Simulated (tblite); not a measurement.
# Run report: C3H7GeN3O, saddle-point search

System: C3H7GeN3O.
Method: GFN2-xTB saddle search (eigenvector following) and harmonic vibrations, gas phase (tblite 0.8.0).

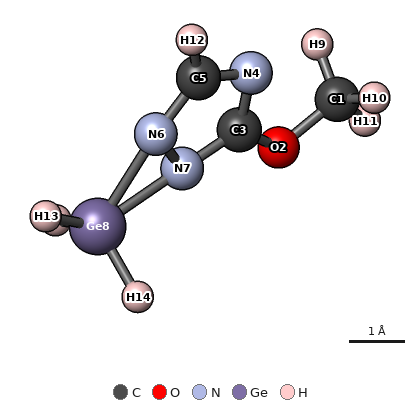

**Figure 1.** The input geometry (ball-and-stick view, seen at a tilt; atoms are numbered from 1 in the order of the input). Sticks mark near contacts.

**Input**
```
{"job": {"xc": "GFN2-xTB", "basis": "xTB", "kind": "saddle"}, "charge": 0, "multiplicity": 1}
C      2.855528    -0.075069     0.010628
O      1.618284    -0.756823    -0.111369
C      0.558686     0.027742     0.006618
N      0.582287     1.340889     0.222821
C     -0.700643     1.683299     0.268779
N     -1.501101     0.654286     0.092555
N     -0.682708    -0.435338    -0.081234
Ge    -2.524803    -1.131291    -0.203679
H      2.955409     0.680929    -0.771136
H      2.927592     0.416730     0.983000
H      3.627415    -0.833373    -0.092466
H     -1.042425     2.685504     0.431311
H     -3.862454    -0.421482    -0.099811
H     -2.413828    -2.116933     0.923300
H     -2.397241    -1.719069    -1.579318
```

The first line tells a small driver script what to run in tblite; the rest is the geometry in Å.

Hardware: 1 CPU thread, shared host.

Command:
```bash
OMP_NUM_THREADS=1 python <driver script> task.json out
```

**The program's output**
```
step      E/eV     max force
  0    -673.52555   0.0865
  1    -673.52627   0.0107
  2    -673.52628   0.0014
  3    -673.51332   0.4823
  4    -673.54508   0.1409
  5    -673.55243   0.1337
  6    -673.55863   0.0728
  7    -673.56106   0.0722
  8    -673.56167   0.0294
  9    -673.56185   0.0042
 10    -673.56186   0.0000
lowest wavenumbers (cm-1): -204.5 59.8 104.2 127.6 135.8 219.9
```

**Trajectory as extended XYZ (Å, eV, eV/Å), 11 frames, from step=0 to step=10**
```
15
Properties=species:S:1:pos:R:3:forces:R:3 step=0 energy=-673.52555
C     2.8555   -0.0751    0.0106    0.0160  -0.0060  -0.0030
O     1.6183   -0.7568   -0.1114    0.0020   0.0070  -0.0020
C     0.5587    0.0277    0.0066   -0.0020   0.0110  -0.0010
N     0.5823    1.3409    0.2228   -0.0130   0.0090   0.0030
C    -0.7006    1.6833    0.2688   -0.0200  -0.0090   0.0000
N    -1.5011    0.6543    0.0926   -0.0630  -0.0570  -0.0160
N    -0.6827   -0.4353   -0.0812    0.0630   0.0410   0.0150
Ge   -2.5248   -1.1313   -0.2037   -0.0290   0.0260   0.0050
H     2.9554    0.6809   -0.7711    0.0070  -0.0010  -0.0050
H     2.9276    0.4167    0.9830    0.0130  -0.0060   0.0040
H     3.6274   -0.8334   -0.0925    0.0140  -0.0190   0.0000
H    -1.0424    2.6855    0.4313   -0.0010  -0.0120  -0.0020
H    -3.8625   -0.4215   -0.0998   -0.0050   0.0120   0.0010
H    -2.4138   -2.1169    0.9233    0.0090   0.0010   0.0010
H    -2.3972   -1.7191   -1.5793    0.0090   0.0010  -0.0010
15
Properties=species:S:1:pos:R:3:forces:R:3 step=1 energy=-673.52627
C     2.8577   -0.0862    0.0090    0.0020  -0.0050   0.0030
O     1.6073   -0.7449   -0.1080    0.0070   0.0050   0.0020
C     0.5525    0.0466    0.0115    0.0010  -0.0010   0.0000
N     0.5718    1.3597    0.2238   -0.0020   0.0000   0.0000
C    -0.7135    1.6977    0.2685    0.0000   0.0000   0.0000
N    -1.5118    0.6670    0.0960    0.0000   0.0000   0.0000
N    -0.6887   -0.4193   -0.0733   -0.0020   0.0000   0.0000
Ge   -2.5154   -1.1402   -0.2044    0.0010   0.0000   0.0000
H     2.9659    0.6748   -0.7670    0.0000  -0.0020   0.0010
H     2.9507    0.3933    0.9862   -0.0020  -0.0050  -0.0070
H     3.6136   -0.8599   -0.1087   -0.0070   0.0080   0.0010
H    -1.0578    2.6993    0.4276    0.0000   0.0000   0.0000
H    -3.8529   -0.4309   -0.1050    0.0010   0.0000   0.0000
H    -2.4013   -2.1265    0.9222    0.0000   0.0000   0.0000
H    -2.3782   -1.7307   -1.5785    0.0000   0.0000   0.0010
15
Properties=species:S:1:pos:R:3:forces:R:3 step=2 energy=-673.52628
C     2.8577   -0.0863    0.0080    0.0000   0.0000   0.0000
O     1.6073   -0.7445   -0.1086    0.0000   0.0000   0.0000
C     0.5525    0.0469    0.0117    0.0000   0.0000   0.0000
N     0.5716    1.3600    0.2244    0.0000   0.0000   0.0000
C    -0.7138    1.6975    0.2702    0.0000   0.0000   0.0000
N    -1.5120    0.6666    0.0980    0.0000   0.0000   0.0000
N    -0.6887   -0.4194   -0.0723    0.0000   0.0000   0.0000
Ge   -2.5152   -1.1401   -0.2049    0.0000   0.0000   0.0000
H     2.9666    0.6740   -0.7685    0.0000   0.0000   0.0000
H     2.9506    0.3936    0.9847    0.0000   0.0000   0.0000
H     3.6132   -0.8600   -0.1089    0.0000   0.0000   0.0000
H    -1.0583    2.6990    0.4297    0.0000   0.0000   0.0000
H    -3.8527   -0.4302   -0.1097    0.0000   0.0000  -0.0010
H    -2.4031   -2.1240    0.9238    0.0000   0.0010   0.0000
H    -2.3757   -1.7333   -1.5776    0.0000  -0.0010   0.0010
15
Properties=species:S:1:pos:R:3:forces:R:3 step=3 energy=-673.51332
C     2.8591   -0.0837    0.0020    0.0020   0.0040  -0.0060
O     1.6093   -0.7413   -0.1235    0.0000   0.0050  -0.0200
C     0.5536    0.0478    0.0038   -0.0010   0.0120  -0.0020
N     0.5707    1.3601    0.2224    0.0160  -0.0090  -0.0030
C    -0.7152    1.6925    0.2880   -0.0290  -0.0240   0.0120
N    -1.5118    0.6581    0.1272    0.0360   0.0270   0.0230
N    -0.6866   -0.4229   -0.0651   -0.0750   0.0020   0.0120
Ge   -2.5160   -1.1382   -0.2093   -0.1270  -0.2610   0.0020
H     2.9719    0.6801   -0.7705    0.0000   0.0000   0.0000
H     2.9473    0.3917    0.9813    0.0000   0.0000  -0.0010
H     3.6151   -0.8570   -0.1148    0.0000   0.0000  -0.0010
H    -1.0615    2.6921    0.4556    0.0020  -0.0010   0.0030
H    -3.8505   -0.3790   -0.4357    0.3290  -0.2020   0.0290
H    -2.5281   -1.8769    1.1378   -0.0420   0.2260  -0.4240
H    -2.2552   -2.0308   -1.4465   -0.1110   0.2210   0.3740
15
Properties=species:S:1:pos:R:3:forces:R:3 step=4 energy=-673.54508
C     2.8665   -0.0719   -0.0189    0.0110   0.0070  -0.0020
O     1.6219   -0.7397   -0.1429   -0.0090   0.0100  -0.0080
C     0.5595    0.0369    0.0060   -0.0120   0.0030   0.0020
N     0.5677    1.3494    0.2284   -0.0110  -0.0060   0.0030
C    -0.7197    1.6682    0.3216   -0.0070  -0.0180   0.0050
N    -1.5075    0.6242    0.1795    0.0330   0.0180   0.0070
N    -0.6764   -0.4485   -0.0331   -0.0220   0.0010   0.0070
Ge   -2.5267   -1.1250   -0.2184   -0.0330  -0.0710  -0.0070
H     2.9876    0.6676   -0.8142    0.0000  -0.0090   0.0130
H     2.9371    0.4354    0.9465    0.0000  -0.0130  -0.0230
H     3.6280   -0.8453   -0.0993   -0.0120   0.0170  -0.0050
H    -1.0734    2.6642    0.4955    0.0020  -0.0030   0.0090
H    -3.8163   -0.3651   -0.5256    0.1210  -0.0640   0.0020
H    -2.5993   -1.8090    1.1201   -0.0270   0.0670  -0.1210
H    -2.2471   -2.0491   -1.3925   -0.0330   0.0590   0.1190
15
Properties=species:S:1:pos:R:3:forces:R:3 step=5 energy=-673.55243
C     2.8723   -0.0623   -0.0340   -0.0170  -0.0050  -0.0090
O     1.6318   -0.7383   -0.1559   -0.0180   0.0090  -0.0050
C     0.5644    0.0281    0.0101   -0.0170  -0.0020   0.0060
N     0.5657    1.3413    0.2319   -0.0200  -0.0080   0.0050
C    -0.7225    1.6503    0.3423   -0.0030  -0.0180   0.0010
N    -1.5031    0.5986    0.2154    0.0370   0.0270  -0.0030
N    -0.6676   -0.4687   -0.0071   -0.0030   0.0030   0.0060
Ge   -2.5340   -1.1139   -0.2234   -0.0440  -0.0620   0.0030
H     2.9790    0.6921   -0.8156   -0.0030   0.0170  -0.0190
H     2.9497    0.4268    0.9385    0.0010   0.0100   0.0200
H     3.6387   -0.8265   -0.1367    0.0130  -0.0160  -0.0100
H    -1.0822    2.6436    0.5188    0.0020  -0.0040   0.0120
H    -3.7926   -0.3439   -0.6204    0.1200  -0.0580   0.0110
H    -2.6686   -1.7426    1.1344   -0.0190   0.0540  -0.1120
H    -2.2290   -2.0921   -1.3457   -0.0300   0.0540   0.0950
15
Properties=species:S:1:pos:R:3:forces:R:3 step=6 energy=-673.55863
C     2.8794   -0.0493   -0.0529   -0.0060   0.0090  -0.0070
O     1.6448   -0.7412   -0.1484    0.0110   0.0130   0.0000
C     0.5711    0.0133    0.0284    0.0120   0.0030   0.0050
N     0.5632    1.3272    0.2517    0.0130  -0.0020   0.0010
C    -0.7257    1.6260    0.3664   -0.0060   0.0030   0.0010
N    -1.4966    0.5668    0.2433   -0.0070   0.0070  -0.0050
N    -0.6547   -0.4952    0.0189   -0.0100  -0.0010   0.0070
Ge   -2.5453   -1.0985   -0.2316   -0.0320  -0.0190   0.0100
H     2.9654    0.6972   -0.8466   -0.0040  -0.0170   0.0180
H     2.9656    0.4537    0.9132   -0.0030  -0.0100  -0.0180
H     3.6534   -0.8069   -0.1576   -0.0100   0.0110  -0.0070
H    -1.0933    2.6158    0.5472    0.0010  -0.0050   0.0060
H    -3.7618   -0.3180   -0.7113    0.0660  -0.0300   0.0070
H    -2.7452   -1.6783    1.1332   -0.0140   0.0160  -0.0500
H    -2.2184   -2.1201   -1.3012   -0.0120   0.0200   0.0350
15
Properties=species:S:1:pos:R:3:forces:R:3 step=7 energy=-673.56106
C     2.8855   -0.0377   -0.0677   -0.0050  -0.0070  -0.0270
O     1.6575   -0.7466   -0.1257    0.0410   0.0010  -0.0080
C     0.5782   -0.0018    0.0566   -0.0230  -0.0160   0.0080
N     0.5624    1.3167    0.2565   -0.0300  -0.0250  -0.0020
C    -0.7276    1.6072    0.3730   -0.0220  -0.0260  -0.0050
N    -1.4908    0.5376    0.2774    0.0100   0.0390  -0.0020
N    -0.6431   -0.5233    0.0706    0.0660   0.0240  -0.0050
Ge   -2.5561   -1.0854   -0.2344   -0.0430   0.0130   0.0250
H     2.9243    0.7318   -0.8440   -0.0060  -0.0330   0.0370
H     3.0068    0.4387    0.9075    0.0040   0.0060  -0.0100
H     3.6673   -0.7788   -0.2280   -0.0440   0.0230   0.0020
H    -1.1024    2.5965    0.5393   -0.0050   0.0020   0.0020
H    -3.7272   -0.2909   -0.7979    0.0590  -0.0340   0.0240
H    -2.8334   -1.6321    1.1299    0.0030   0.0170  -0.0520
H    -2.1995   -2.1393   -1.2603   -0.0050   0.0150   0.0120
15
Properties=species:S:1:pos:R:3:forces:R:3 step=8 energy=-673.56167
C     2.8836   -0.0374   -0.0715   -0.0150   0.0040   0.0010
O     1.6572   -0.7491   -0.1142    0.0270   0.0090   0.0010
C     0.5778   -0.0040    0.0666    0.0200   0.0090  -0.0060
N     0.5615    1.3143    0.2665    0.0190   0.0080  -0.0020
C    -0.7284    1.6062    0.3768    0.0000   0.0140   0.0020
N    -1.4910    0.5382    0.2770   -0.0210  -0.0200   0.0050
N    -0.6424   -0.5236    0.0739   -0.0220  -0.0080   0.0020
Ge   -2.5543   -1.0840   -0.2367    0.0180  -0.0010   0.0020
H     2.9145    0.7250   -0.8535   -0.0040  -0.0090   0.0100
H     3.0141    0.4485    0.8982   -0.0070  -0.0040  -0.0100
H     3.6630   -0.7786   -0.2324    0.0010  -0.0060  -0.0020
H    -1.1041    2.5955    0.5417    0.0010   0.0010   0.0010
H    -3.7131   -0.2894   -0.8051   -0.0120   0.0080  -0.0130
H    -2.8412   -1.6287    1.1212   -0.0050  -0.0040   0.0150
H    -2.1953   -2.1404   -1.2560    0.0010  -0.0020  -0.0060
15
Properties=species:S:1:pos:R:3:forces:R:3 step=9 energy=-673.56185
C     2.8833   -0.0358   -0.0761    0.0000   0.0000   0.0000
O     1.6592   -0.7503   -0.1094    0.0010   0.0000   0.0000
C     0.5789   -0.0066    0.0731   -0.0020   0.0000   0.0010
N     0.5605    1.3134    0.2633   -0.0020  -0.0030   0.0000
C    -0.7296    1.6025    0.3793   -0.0010  -0.0030   0.0000
N    -1.4902    0.5310    0.2940    0.0020   0.0030  -0.0010
N    -0.6400   -0.5303    0.0940    0.0030   0.0030   0.0000
Ge   -2.5539   -1.0812   -0.2369   -0.0010   0.0010   0.0010
H     2.9064    0.7259   -0.8587    0.0000  -0.0010   0.0010
H     3.0189    0.4513    0.8919    0.0000   0.0000  -0.0010
H     3.6636   -0.7753   -0.2421    0.0000   0.0000   0.0000
H    -1.1069    2.5921    0.5393    0.0000  -0.0010   0.0000
H    -3.7017   -0.2818   -0.8254    0.0020  -0.0010   0.0010
H    -2.8612   -1.6234    1.1185    0.0010   0.0010  -0.0020
H    -2.1855   -2.1390   -1.2523    0.0000   0.0000   0.0000
15
Properties=species:S:1:pos:R:3:forces:R:3 step=10 energy=-673.56186
C     2.8833   -0.0360   -0.0757    0.0000   0.0000   0.0000
O     1.6590   -0.7502   -0.1095    0.0000   0.0000   0.0000
C     0.5788   -0.0064    0.0726    0.0000   0.0000   0.0000
N     0.5606    1.3135    0.2637    0.0000   0.0000   0.0000
C    -0.7295    1.6028    0.3791    0.0000   0.0000   0.0000
N    -1.4903    0.5317    0.2924    0.0000   0.0000   0.0000
N    -0.6402   -0.5296    0.0922    0.0000   0.0000   0.0000
Ge   -2.5538   -1.0814   -0.2368    0.0000   0.0000   0.0000
H     2.9070    0.7254   -0.8584    0.0000   0.0000   0.0000
H     3.0184    0.4514    0.8922    0.0000   0.0000   0.0000
H     3.6634   -0.7757   -0.2410    0.0000   0.0000   0.0000
H    -1.1066    2.5924    0.5396    0.0000   0.0000   0.0000
H    -3.7027   -0.2826   -0.8234    0.0000   0.0000   0.0000
H    -2.8592   -1.6240    1.1187    0.0000   0.0000   0.0000
H    -2.1863   -2.1389   -1.2529    0.0000   0.0000   0.0000
```

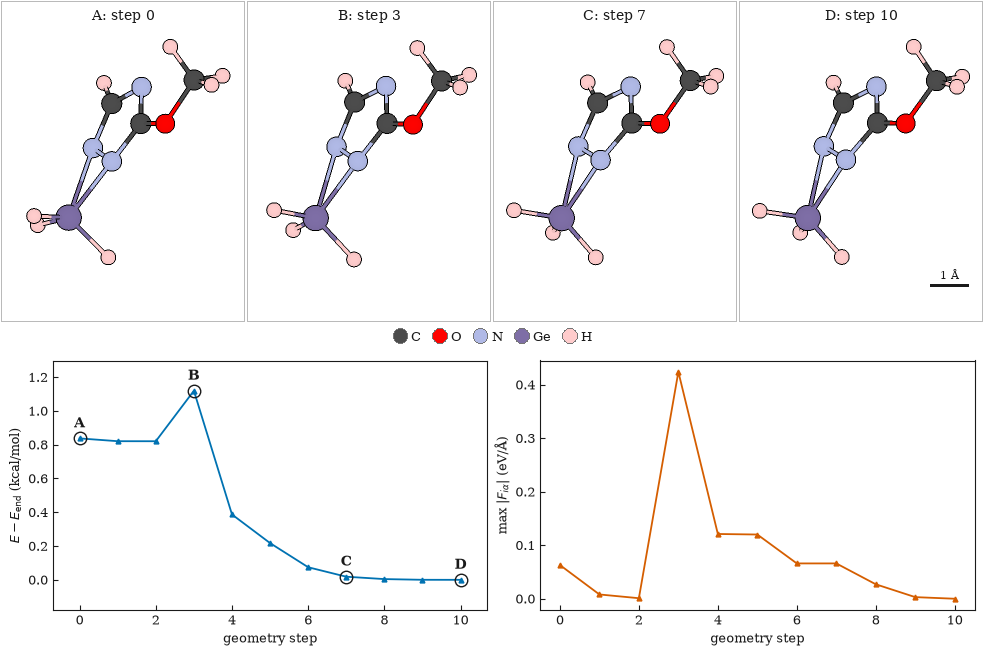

**Figure 2.** Frames of the saddle-point search (ball-and-stick view, seen at a tilt) above the curves, on which the letters mark them (steps are counted from 0).

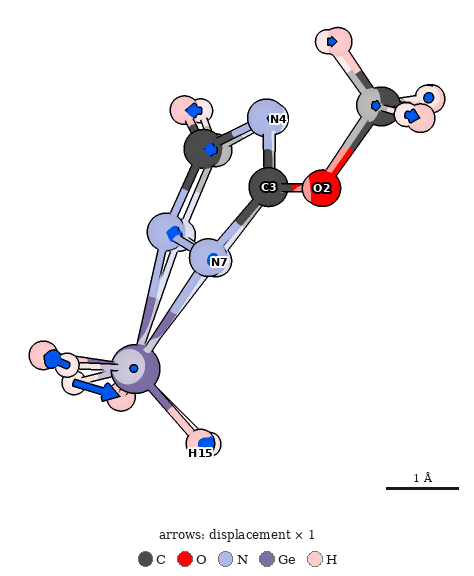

**Figure 3.** Start (faint) and end (solid) with the displacements as blue arrows, at true length (ball-and-stick view, seen at a tilt). The two geometries are laid on each other by the best rigid fit. After 10 geometry steps the energy has fallen by 0.84 kcal/mol. Largest force component: 0.063 eV/Å at the start, under 0.0001 eV/Å at the end. The atom that moves furthest after the best rigid fit is H13 (0.74 Å). By element the largest moves are H 0.74 Å, N 0.27 Å, C 0.21 Å, Ge 0.08 Å, O 0.07 Å. Among the contacts that change: N6–Ge8 2.079 → 2.003 Å, N7–Ge8 1.973 → 2.019 Å, Ge8–H15 1.501 → 1.512 Å, Ge8–H14 1.501 → 1.492 Å. Among the angles that change: N6–Ge8–H14 114.9° → 99.3°, N6–Ge8–H15 115.1° → 127.7°, C3–N7–Ge8 179.7° → 167.5°. (Atoms are counted from 1 in the order of the input.)

**Summary**

| quantity | value |
| --- | --- |
| outcome | converged |
| total energy | −673.5619 eV |
| point group | C1 |
| wall time | 5.9 s |
| peak memory | 0.19 GiB |

Hardware: one thread of Arm Neoverse N1. The machine was shared with other jobs.
